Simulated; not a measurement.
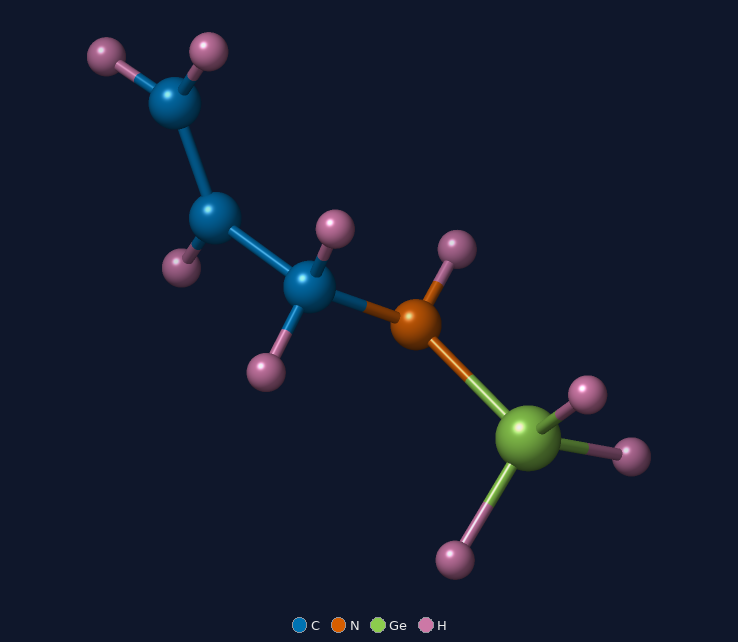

The picture shows the input geometry.

Input file:

```yaml
crystal:
  periodic: [false, false, false]
  atoms:
    - {symbol: C, position_ang: [0.020435, 0.596802, -2.628725]}
    - {symbol: C, position_ang: [-0.577022, 0.093204, -1.558366]}
    - {symbol: C, position_ang: [-0.226440, 0.452671, -0.151863]}
    - {symbol: N, position_ang: [0.130431, -0.734844, 0.606383]}
    - {symbol: Ge, position_ang: [0.258855, -0.604474, 2.436538]}
    - {symbol: H, position_ang: [-0.265001, 0.303828, -3.632372]}
    - {symbol: H, position_ang: [0.817052, 1.329376, -2.536687]}
    - {symbol: H, position_ang: [-1.362749, -0.650849, -1.667889]}
    - {symbol: H, position_ang: [-1.104398, 0.903670, 0.328957]}
    - {symbol: H, position_ang: [0.556638, 1.227124, -0.161657]}
    - {symbol: H, position_ang: [0.910762, -1.215768, 0.179251]}
    - {symbol: H, position_ang: [1.274550, 0.467140, 2.903317]}
    - {symbol: H, position_ang: [0.689027, -1.982937, 2.957856]}
    - {symbol: H, position_ang: [-1.134940, -0.214043, 2.954154]}
basis:
  gaussian: {orbitals: def2-SVP}
hamiltonian: {xc: {name: BLYP}, dispersion: d3bjatm}
md: {timestep: 2 fs, n_steps: 30, ensemble: nvt_langevin, temperature: 1500, initial_velocities: maxwell_boltzmann, friction: 0.01, seed: 343}
```

Command:

```sh
dft run in.yaml --threads 4 --pin off --events-out ev --progress --plain --max-ram 11315MiB
```

Output (its end):

```
mean field -61251.75488601 eV, -2250.9604741300 hartree, gradient 3.3e-5 eV, S^2 0.000000; 1 other end points of the search recorded, 0 dependent functions left out
the calculation of the forces begins
reference -61251.75527043 eV, -2250.9604882573 hartree; 33, 33 occupied and 100, 100 virtual orbitals, 1519 factors
md step    30: t =    60.00 fs  T =  1214.5 K  F+E_penalty+E_count = -61252.36634431 eV  E_kin = 2.197877 eV  (32 SCF iters, 5 dispersion substeps)
Total energy: -61252.36672873 eV, -2250.9829589353 hartree
Atom 0 at     0.064331     0.215563    -2.429443 Å, force     5.992720    -3.071497    -2.872096 eV/Å
Atom 1 at    -0.865765     0.630217    -1.669117 Å, force    -1.868267     1.123233     3.809660 eV/Å
Atom 2 at    -0.633458     0.780889    -0.129437 Å, force     1.391414     0.382467    -0.143304 eV/Å
Atom 3 at    -0.566626    -0.575954     0.471263 Å, force     2.206427    -1.809953     0.464275 eV/Å
Atom 4 at     0.534585    -0.820060     2.206294 Å, force    -1.562447    -0.356520     0.121803 eV/Å
Atom 5 at     0.166888    -0.254942    -3.445607 Å, force    -1.242036     0.916004     0.150011 eV/Å
Atom 6 at     1.101063    -0.022668    -2.015534 Å, force    -0.703123     0.620527     0.227085 eV/Å
Atom 7 at    -1.842629     0.710482    -2.052104 Å, force    -1.924320     0.330105    -0.401684 eV/Å
Atom 8 at    -1.446034     1.339929     0.357565 Å, force    -0.201598     0.163262     0.026042 eV/Å
Atom 9 at     0.353816     1.354287     0.070878 Å, force    -1.049565    -0.193606    -0.471892 eV/Å
Atom 10 at     0.178747    -1.108893    -0.116539 Å, force    -1.535328     0.762641     0.591466 eV/Å
Atom 11 at     0.955327     0.591239     2.664521 Å, force    -0.083760     0.303635     0.255066 eV/Å
Atom 12 at     1.894033    -1.529531     1.875480 Å, force    -0.236054    -0.198231    -0.088358 eV/Å
Atom 13 at    -0.270450    -1.691898     3.516793 Å, force     0.815939     1.027931    -1.668075 eV/Å
Dipole moment:     0.178549     0.038198    -0.102310 e Å
```

Self-consistency was reached.

Time and hardware: the run behind this (14 atoms in its input) took 49 s of wall time on 4 threads of Intel Xeon Platinum 8259CL. The host was shared, so the time is rough. The program was a development build.
